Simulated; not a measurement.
# Work function of Sc/Au(111)

A slab of Sc/Au(111) between vacuum on both sides (PBEsol, 6 × 6 k-points in the plane). The curve is the electrostatic potential energy of an electron, averaged over planes parallel to the surface; zero is the Fermi level.

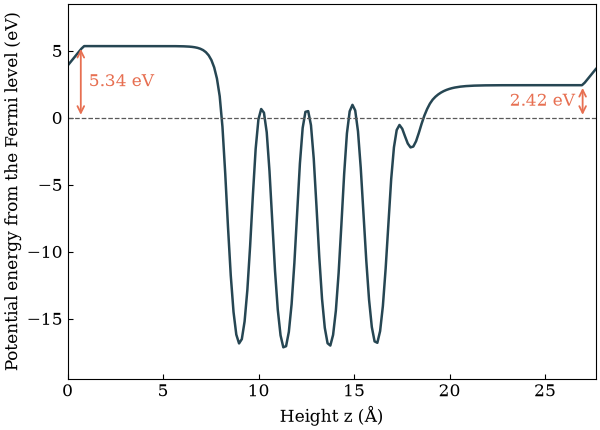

Away from the slab the potential is flat, and its height above the Fermi level is the work function: 2.42 eV on the upper face and 5.34 eV on the lower one. The difference of 2.92 eV is the step that the slab's dipole makes between its two sides. The kink at the cell's edge is the counter-step of the dipole correction. There is one Sc atom to 28.8 Å² of surface. Sc sits on the upper face alone, in fcc hollows; whether it would rather sit elsewhere isn't told here. The lower face is bare. Near the atoms the curve depends on how their cores are smoothed; only its flat parts count here. With so few layers the work function can still change by about a tenth of an eV as the slab grows.

Values given without a source come from calculations.

The run (relaxation of atoms and DOS, PBEsol, ScAu16, 17 atoms, k-mesh 6×6×1, cutoff 420 eV) took 8.9 min on 4 threads of Arm Neoverse N1, shared host.
